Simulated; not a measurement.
**AlClF2···CH4: density, localisation and related maps**

```xyz
9

Al   -0.9498   -0.7065   -0.6720
Cl   -0.2879   -2.6535   -0.3660
F    -0.7223   -0.0277   -2.1492
F    -2.1094   -0.0847    0.3048
H     0.5919   -0.3354    0.9052
C     0.7946    0.6928    0.5744
H     0.2516    1.3841    1.2130
H     1.8719    0.8221    0.6670
H     0.5593    0.9089   -0.4771
```

The reactant side of a reaction path; geometry: PBE0-D4/def2-TZVP.

Level of theory: RKS PBE0-D4/def2-TZVPP.

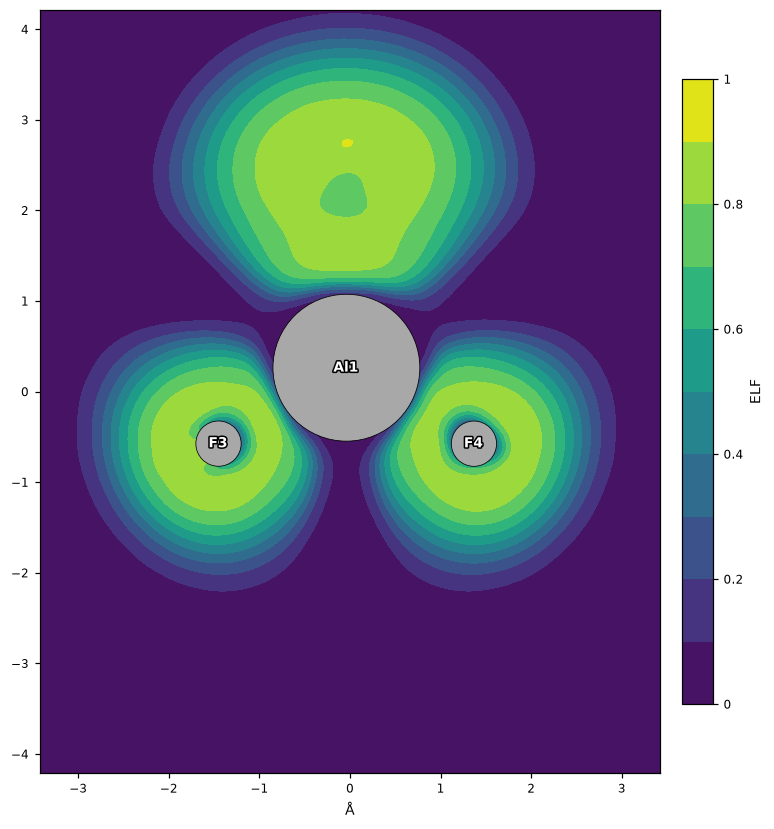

Figure 1. Electron localisation function on the plane of atoms F3, Al1 and F4. Grey discs cover the atomic cores.

Interpret the plot.

Answer. The section cuts through Al and F sites. Al–F (1.64 Å): the ELF peaks at about 0.85 in the valence shell of F, 0.5 Å from its nucleus, and is about 0.35 at the midpoint. The ELF also peaks beside F3, F4 and Cl2, away from the bonds: lone-pair regions.

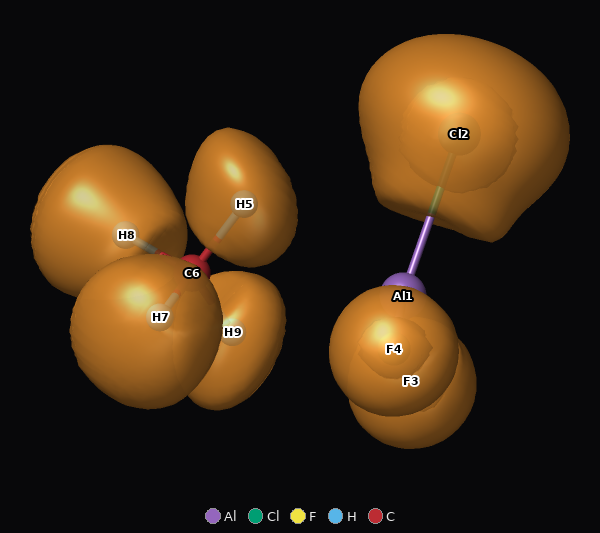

Figure 2. Isosurface of the ELF at 0.75 (orange), seen across its widest extent. Only the valence region is drawn (cores and ρ < 0.01 e/Å³ removed).

Describe the localisation domains.

Answer. At this value the surface marks out four regions around hydrogen nuclei, one region on Cl in which the atom's valence shell and bonds are merged and two regions wrapped around F (the valence shell of each). Profiles from the grid: C6···Al1 (2.56 Å): the ELF peaks at about 0.65 in the valence shell of C, 0.8 Å from its nucleus, and is about 0.40 at the midpoint.

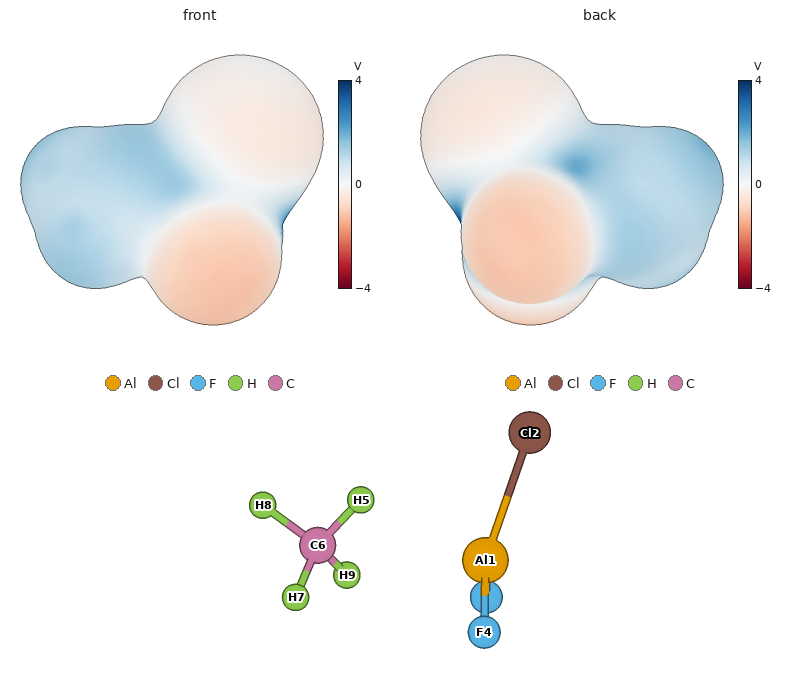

Figure 3. The electrostatic potential painted on the density surface at 0.002 e/bohr³, seen from the front and from behind; red is negative and blue positive. The bare structure is drawn below in the same view.

Describe the electrostatic potential map.

Answer. The most negative region (about −1.1 V) lies over F3 and F4, the most positive (about +3.7 V) over Al1.

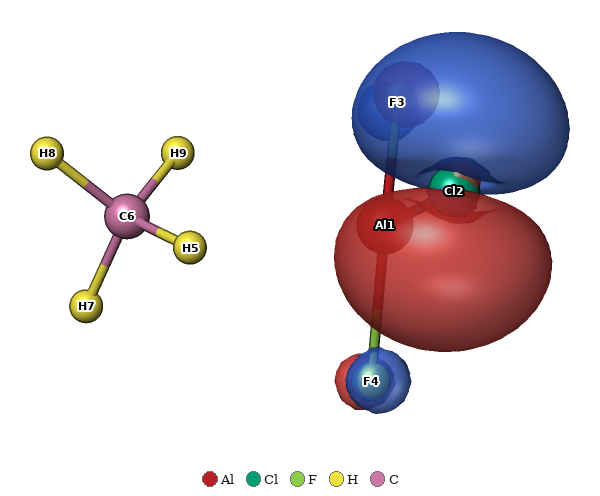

Figure 4. One frontier orbital at ±0.15 Å⁻³ᐟ² (blue and red are the two phases), seen from one side.

Which orbital is it: HOMO or LUMO?

Answer. The HOMO, at −9.53 eV. By Hirshfeld shares it lies mainly on Cl2 (about 90 %); largely a lone pair of Cl2.

Cost: the PBE0-D4/def2-TZVPP run behind this (9 atoms in its input) took 2.2 s (wall time) on 4 threads of Arm Neoverse V2. The command was `dft run in.yaml --threads 4 --pin off --events-out ev --progress --plain --max-ram 9574MiB`. The host was shared, and the program was a development build.
